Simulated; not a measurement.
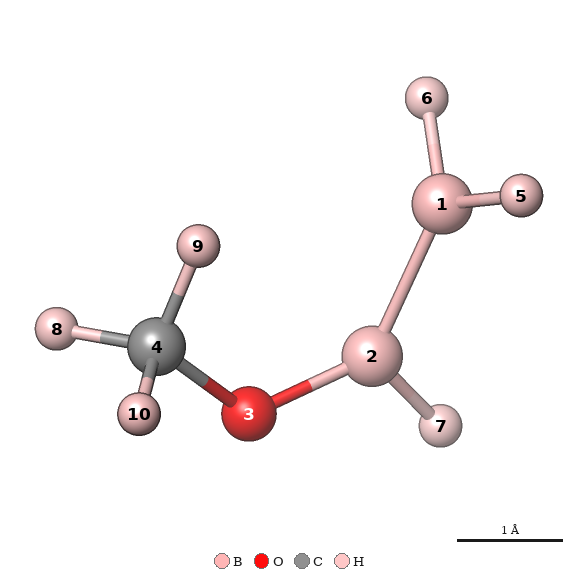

Orthographic view. Depth is shown by fading: the farther an atom, the more it takes the colour of the background. The geometry was computed by an optimisation with PBE0-D4/def2-TZVP. No frequency run is at hand to confirm it as a minimum.

Write a Z-matrix (Å, degrees) in the order of the atom numbers, with these reference atoms: 2 to 1; 3 to 2, 1; 4 to 3, 2, 1; 5 to 1, 2, 3; 6 to 1, 5, 2; 7 to 2, 3, 4; 8 to 4, 3, 2; 9 to 4, 8, 3; 10 to 4, 8, 9.

```
B  
B    1   1.674
O    2   1.346   1   129.2
C    3   1.411   2   121.7   1     0.0
H    1   1.200   2   122.1   3    93.4
H    1   1.200   5   115.5   2  -173.7
H    2   1.211   3   114.4   4   180.0
H    4   1.092   3   109.1   2   120.5
H    4   1.096   8   109.0   3   122.2
H    4   1.092   8   108.8   9   118.8
```

The PBE0-D4/def2-TZVP run behind this (10 atoms in its input) took 29 s of wall time on 2 threads of AMD EPYC 7R43. The host was shared with other jobs. The program was a development build.
